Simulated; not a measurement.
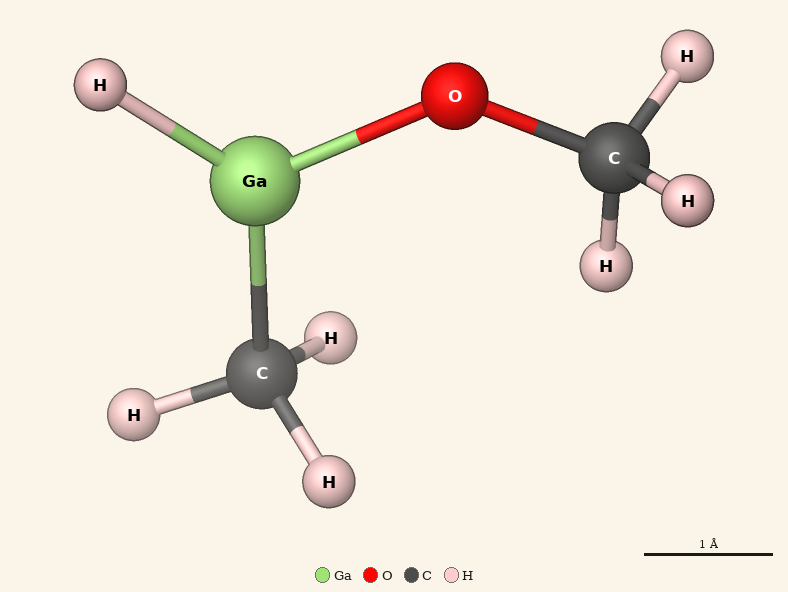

Depth is shown by fading: the farther an atom, the more it takes the colour of the background. Computed geometry: PBE0-D4/def2-TZVP optimisation. Masses are those of the most abundant isotopes; constants are for the rigid equilibrium geometry.

> Classify the rotor and give the rotational constants (GHz).

An asymmetric top (Cs): A = 8.22, B = 3.38, C = 2.47 GHz. Ray's parameter κ is −0.68, nearer the prolate limit.

Cost: the PBE0-D4/def2-TZVP run behind this (11 atoms in its input) needed 38 s of wall time on 4 threads of Intel Xeon 6975P-C. The host was shared, and the program was a development build.
